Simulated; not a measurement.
Atomic astatine (At); electrons: [Xe] 4f14 5d10 6s2 6p5. It is put inside a hard spherical wall of varying radius. The calculation used the in-house radial solver at this level: scalar-relativistic Kohn-Sham, PBE, spin-unpolarised, spherical densities, finite nucleus. Wanted, and plotted below: the pressure on the wall (left axis) and the energy above the free species (right axis).

The pressure grows from 0.0045 GPa at 10 bohr through 0.57 GPa at 7 bohr to 6000 GPa at 2.5 bohr, and the energy above the free species from 0.00374 eV through 0.236 eV to 216.5 eV. The pressure is −dE/dV with V = 4πR³/3.

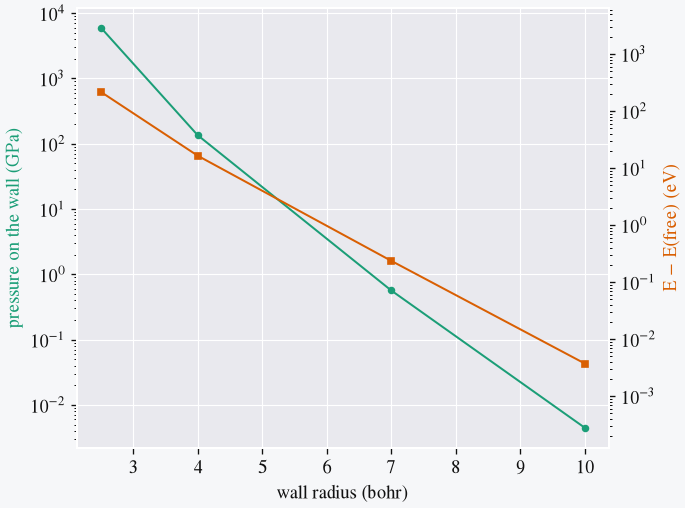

Cost: 7 timed runs behind this took 0.16 to 0.18 s of wall time each (median 0.17 s), on one thread (processor not recorded).
